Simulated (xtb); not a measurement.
CH4S2Si: geometry relaxation (part 1 of 3)

The run: geometry relaxation of CH4S2Si. Method and program: GFN2-xTB (xtb 6.7.1).

The geometry comes from this level: PBE0-D4/def2-TZVP.

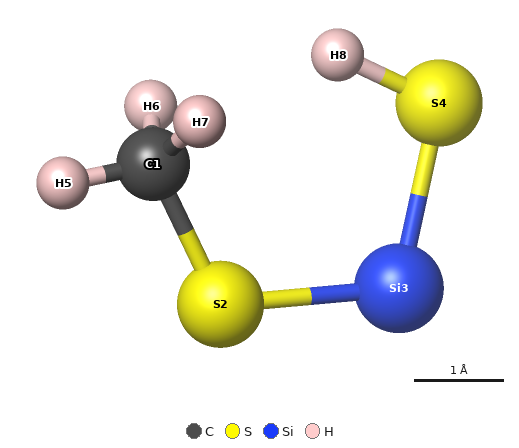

**Figure 1.** The input geometry (ball-and-stick view, seen at a tilt; atoms are numbered from 1 in the order of the input). Bond lengths as drawn: C–H 1.09 Å, C–S 1.81 Å, H–S 1.34 Å and S–Si 2.13 to 2.15 Å.

## Key numbers

```csv
quantity,value
outcome,converged
electrons treated,24
total energy,−12.394424 hartree
dispersion energy,−0.006381 hartree
basis functions,38
HOMO,−10.01 eV
LUMO,−7.52 eV
dipole moment,1.54 D
hardware,"1 thread of Intel Xeon @ 2.50GHz (Skylake/Cascade Lake), 189 GiB of memory available, shared host"
peak memory,0.069 GiB
```

## Input file (struc.xyz)
```
8

C     -0.07180000     1.05120000    -0.29120000
S      0.16290000     0.62560000     1.45030000
Si     0.29900000    -1.47080000     1.79110000
S      0.10400000    -2.39770000    -0.13610000
H     -0.12980000     2.13820000    -0.34450000
H     -1.00210000     0.63000000    -0.67240000
H      0.77340000     0.71400000    -0.89130000
H     -0.04330000    -1.34740000    -0.96160000
```

## File xtb.inp
```
$chrg 0
$spin 0
$end
```

Run as:
```bash
xtb struc.xyz -I xtb.inp --opt vtight --parallel 1 > run.log
```

## Output
```
* xtb version 6.7.1
   ID    Z sym.   atoms
    1    6 C      1
    2   16 S      2, 4
    3   14 Si     3
    4    1 H      5-8

           -------------------------------------------------
          |                Calculation Setup                |
           -------------------------------------------------

          program call               : xtb struc.xyz -I xtb.inp --opt vtight --parallel 1
          coordinate file            : struc.xyz
          omp threads                :                     1

           -------------------------------------------------
          |                 G F N 2 - x T B                 |
           -------------------------------------------------

      * Hamiltonian:
        H0-scaling (s, p, d)           1.850000    2.230000    2.230000
        zeta-weighting                 0.500000
      * Dispersion:
        s8                             2.700000
        a1                             0.520000
        a2                             5.000000
        s9                             5.000000
      * Repulsion:
        kExp                           1.500000    1.000000
        rExp                           1.000000
      * Coulomb:
        alpha                          2.000000
        third order                    shell-resolved
        anisotropic                    true
        a3                             3.000000
        a5                             4.000000
        cn-shift                       1.200000
        cn-exp                         4.000000
        max-rad                        5.000000

          ...................................................
          :                      SETUP                      :
          :.................................................:
          :  # basis functions                  38          :
          :  # atomic orbitals                  35          :
          :  # shells                           15          :
          :  # electrons                        24          :
          :  max. iterations                   250          :
          :  Hamiltonian                  GFN2-xTB          :
          :  restarted?                      false          :
          :  GBSA solvation                  false          :
          :  PC potential                    false          :
          :  electronic temp.          300.0000000     K    :
          :  accuracy                    1.0000000          :
          :  -> integral cutoff          0.2500000E+02      :
          :  -> integral neglect         0.1000000E-07      :
          :  -> SCF convergence          0.1000000E-05 Eh   :
          :  -> wf. convergence          0.1000000E-03 e    :
          :  Broyden damping             0.4000000          :
          :  net charge                          0          :
          :  unpaired electrons                  0          :
          ...................................................

 iter      E             dE          RMSdq      gap      omega  full diag
   1    -12.4419508 -0.124420E+02  0.703E+00    2.64       0.0  T
   2    -12.4751389 -0.331880E-01  0.393E+00    2.47       1.0  T
   3    -12.4763021 -0.116328E-02  0.214E+00    2.55       1.0  T
   4    -12.4759422  0.359909E-03  0.119E+00    2.49       1.0  T
   5    -12.4730530  0.288928E-02  0.120E+00    2.65       1.0  T
   6    -12.4768359 -0.378292E-02  0.507E-01    2.61       1.0  T
   7    -12.4778420 -0.100610E-02  0.142E-01    2.58       1.0  T
   8    -12.4778565 -0.145381E-04  0.708E-02    2.58       1.0  T
   9    -12.4778688 -0.122869E-04  0.320E-02    2.58       1.1  T
  10    -12.4778699 -0.107009E-05  0.915E-03    2.58       3.9  T
  11    -12.4778699 -0.268302E-07  0.633E-03    2.58       5.6  T
  12    -12.4778700 -0.898506E-07  0.121E-03    2.58      29.3  T
  13    -12.4778700  0.548091E-09  0.412E-04    2.58      85.9  T
  14    -12.4778700 -0.835295E-09  0.121E-04    2.58     291.8  T

   *** convergence criteria satisfied after 14 iterations ***

         #    Occupation            Energy/Eh            Energy/eV
      -------------------------------------------------------------
         1        2.0000           -0.7423503             -20.2004
       ...           ...                  ...                  ...
         6        2.0000           -0.5149126             -14.0115
         7        2.0000           -0.4884362             -13.2910
         8        2.0000           -0.4749027             -12.9228
         9        2.0000           -0.4069895             -11.0747
        10        2.0000           -0.3968119             -10.7978
        11        2.0000           -0.3815758             -10.3832
        12        2.0000           -0.3675437             -10.0014 (HOMO)
        13                         -0.2728660              -7.4251 (LUMO)
        14                         -0.2218367              -6.0365
        15                         -0.1973634              -5.3705
        16                         -0.1647938              -4.4843
        17                         -0.1492125              -4.0603
       ...                                ...                  ...
        35                          0.6470328              17.6067
      -------------------------------------------------------------
                  HL-Gap            0.0946777 Eh            2.5763 eV
             Fermi-level           -0.3202049 Eh           -8.7132 eV

 SCC (total)                   0 d,  0 h,  0 min,  0.040 sec
 SCC setup                      ...        0 min,  0.000 sec (  0.393%)
 Dispersion                     ...        0 min,  0.000 sec (  0.153%)
 classical contributions        ...        0 min,  0.000 sec (  0.096%)
 integral evaluation            ...        0 min,  0.003 sec (  6.880%)
 iterations                     ...        0 min,  0.027 sec ( 65.506%)
 molecular gradient             ...        0 min,  0.011 sec ( 26.103%)
 printout                       ...        0 min,  0.000 sec (  0.776%)

         :::::::::::::::::::::::::::::::::::::::::::::::::::::
         ::                     SUMMARY                     ::
         :::::::::::::::::::::::::::::::::::::::::::::::::::::
         :: total energy             -12.393395684596 Eh    ::
         :: gradient norm              0.022645093950 Eh/a0 ::
         :: HOMO-LUMO gap              2.576311702293 eV    ::
         ::.................................................::
         :: SCC energy               -12.477867693547 Eh    ::
         :: -> isotropic ES            0.015926683177 Eh    ::
         :: -> anisotropic ES          0.000689650460 Eh    ::
         :: -> anisotropic XC          0.003262337100 Eh    ::
         :: -> dispersion             -0.006443975906 Eh    ::
         :: repulsion energy           0.084472008951 Eh    ::
         :: add. restraining           0.000000000000 Eh    ::
         :: total charge               0.000000000000 e     ::
         :::::::::::::::::::::::::::::::::::::::::::::::::::::

      -----------------------------------------------------------
     |                   =====================                   |
     |                        A N C O P T                        |
     |                   =====================                   |
     |               Approximate Normal Coordinate               |
     |                Rational Function Optimizer                |
      -----------------------------------------------------------
      -----------------------------------------------------------
     |                   =====================                   |
     |                        A N C O P T                        |
     |                   =====================                   |
     |               Approximate Normal Coordinate               |
     |                Rational Function Optimizer                |
      -----------------------------------------------------------

          ...................................................
          :                      SETUP                      :
          :.................................................:
          :   optimization level         verytight          :
          :   max. optcycles                   200          :
          :   ANC micro-cycles                  20          :
          :   degrees of freedom                18          :
          :.................................................:
          :   RF solver                   davidson          :
          :   write xtbopt.log                true          :
          :   linear?                        false          :
          :   energy convergence         0.1000000E-06 Eh   :
          :   grad. convergence          0.2000000E-03 Eh/α :
          :   maxmium RF displ.          1.0000000          :
          :   Hlow (freq-cutoff)         0.1000000E-01      :
          :   Hmax (freq-cutoff)         5.0000000          :
          :   S6 in model hess.         20.0000000          :
          ...................................................

generating ANC from exact Hessian ...
Using Lindh-Hessian (1995)
 Shifting diagonal of input Hessian by    1.0482586945692910E-002
 Lowest  eigenvalues of input Hessian
    0.010000    0.000000    0.000000    0.000000    0.000000    0.000000
    0.000000    0.011919    0.012450    0.013949    0.014774    0.022984
    0.065481    0.075637    0.128357    0.129022    0.129568    0.194069
 Highest eigenvalues
    0.255488    0.428499    0.800039    1.052586    1.097289    1.103178

........................................................................
.............................. CYCLE    1 ..............................
........................................................................

 iter      E             dE          RMSdq      gap      omega  full diag
   1    -12.4778700 -0.124779E+02  0.368E-05    2.58       0.0  T
   2    -12.4778700 -0.185807E-11  0.368E-05    2.58     960.4  T
   3    -12.4778700 -0.462030E-11  0.103E-05    2.58    3417.0  T
     SCC iter.                  ...        0 min,  0.004 sec
     gradient                   ...        0 min,  0.005 sec
 * total energy  :   -12.3933957 Eh     change       -0.6389556E-11 Eh
   gradient norm :     0.0226452 Eh/α   predicted     0.0000000E+00 (-100.00%)
   displ. norm   :     0.1561068 α      lambda       -0.1958385E-02
   maximum displ.:     0.1189543 α      in ANC's #3, #12, #6, ...

........................................................................
.............................. CYCLE    2 ..............................
........................................................................

 iter      E             dE          RMSdq      gap      omega  full diag
   1    -12.4751355 -0.124751E+02  0.368E-01    2.48       0.0  T
   2    -12.4751650 -0.294748E-04  0.222E-01    2.47       1.0  T
   3    -12.4751436  0.213403E-04  0.140E-01    2.48       1.0  T
   4    -12.4752001 -0.564553E-04  0.476E-02    2.47       1.0  T
   5    -12.4752012 -0.112281E-05  0.126E-02    2.47       2.8  T
   6    -12.4752013 -0.281115E-07  0.645E-03    2.47       5.5  T
   7    -12.4752013 -0.238701E-08  0.402E-03    2.47       8.8  T
   8    -12.4752013 -0.360257E-08  0.110E-03    2.47      32.2  T
   9    -12.4752013 -0.114644E-09  0.562E-04    2.47      62.9  T
  10    -12.4752013 -0.236202E-09  0.254E-04    2.47     139.4  T
     SCC iter.                  ...        0 min,  0.007 sec
     gradient                   ...        0 min,  0.005 sec
 * total energy  :   -12.3943175 Eh     change       -0.9217933E-03 Eh
   gradient norm :     0.0082164 Eh/α   predicted    -0.1003056E-02 (   8.82%)
   displ. norm   :     0.0507458 α      lambda       -0.1403352E-03
   maximum displ.:     0.0416322 α      in ANC's #6, #5, #7, ...

........................................................................
.............................. CYCLE    3 ..............................
........................................................................

 iter      E             dE          RMSdq      gap      omega  full diag
   1    -12.4758727 -0.124759E+02  0.127E-01    2.50       0.0  T
   2    -12.4758754 -0.269229E-05  0.924E-02    2.50       1.0  T
   3    -12.4758790 -0.358904E-05  0.586E-02    2.50       1.0  T
   4    -12.4758844 -0.539730E-05  0.141E-02    2.50       2.5  T
   5    -12.4758844 -0.210147E-07  0.631E-03    2.50       5.6  T
   6    -12.4758844 -0.208125E-07  0.238E-03    2.50      14.8  T
   7    -12.4758844 -0.112850E-08  0.859E-04    2.50      41.1  T
   8    -12.4758844 -0.156541E-09  0.501E-04    2.50      70.6  T
     SCC iter.                  ...        0 min,  0.005 sec
     gradient                   ...        0 min,  0.005 sec
 * total energy  :   -12.3943767 Eh     change       -0.5922496E-04 Eh
   gradient norm :     0.0047897 Eh/α   predicted    -0.7034964E-04 (  18.78%)
   displ. norm   :     0.0406266 α      lambda       -0.8770454E-04
   maximum displ.:     0.0320153 α      in ANC's #3, #6, #5, ...

........................................................................
.............................. CYCLE    4 ..............................
........................................................................

 iter      E             dE          RMSdq      gap      omega  full diag
   1    -12.4768438 -0.124768E+02  0.770E-02    2.49       0.0  T
   2    -12.4768458 -0.195206E-05  0.522E-02    2.50       1.0  T
   3    -12.4768469 -0.108509E-05  0.319E-02    2.49       1.1  T
   4    -12.4768488 -0.198590E-05  0.902E-03    2.50       3.9  T
   5    -12.4768489 -0.226749E-07  0.597E-03    2.49       5.9  T
   6    -12.4768489 -0.168029E-07  0.219E-03    2.49      16.2  T
   7    -12.4768489 -0.194858E-08  0.117E-03    2.49      30.3  T
   8    -12.4768489 -0.298616E-09  0.376E-04    2.50      94.0  T
   9    -12.4768489 -0.445173E-10  0.143E-04    2.50     247.2  T
     SCC iter.                  ...        0 min,  0.006 sec
     gradient                   ...        0 min,  0.005 sec
 * total energy  :   -12.3944207 Eh     change       -0.4399682E-04 Eh
   gradient norm :     0.0011997 Eh/α   predicted    -0.4392475E-04 (  -0.16%)
   displ. norm   :     0.0139726 α      lambda       -0.3727230E-05
   maximum displ.:     0.0128975 α      in ANC's #5, #7, #3, ...

........................................................................
.............................. CYCLE    5 ..............................
........................................................................

 iter      E             dE          RMSdq      gap      omega  full diag
   1    -12.4766695 -0.124767E+02  0.184E-02    2.50       0.0  T
   2    -12.4766695 -0.450253E-07  0.120E-02    2.50       3.0  T
   3    -12.4766694  0.125672E-06  0.588E-03    2.50       6.0  T
   4    -12.4766696 -0.158617E-06  0.286E-03    2.50      12.4  T
   5    -12.4766696 -0.557711E-08  0.150E-03    2.50      23.6  T
   6    -12.4766696 -0.736140E-09  0.855E-04    2.50      41.4  T
   7    -12.4766696 -0.245160E-09  0.278E-04    2.50     127.2  T
     SCC iter.                  ...        0 min,  0.005 sec
     gradient                   ...        0 min,  0.005 sec
 * total energy  :   -12.3944239 Eh     change       -0.3151933E-05 Eh
   gradient norm :     0.0003635 Eh/α   predicted    -0.1862226E-05 ( -40.92%)
   displ. norm   :     0.0061404 α      lambda       -0.4423724E-06
   maximum displ.:     0.0058611 α      in ANC's #5, #3, #13, ...

........................................................................
.............................. CYCLE    6 ..............................
........................................................................
```

Time and hardware: the xtb run behind this (8 atoms in its input) took 0.31 s on one thread of Intel Xeon at 2.5 GHz (Skylake/Cascade Lake). The machine was shared, so the time is rough.
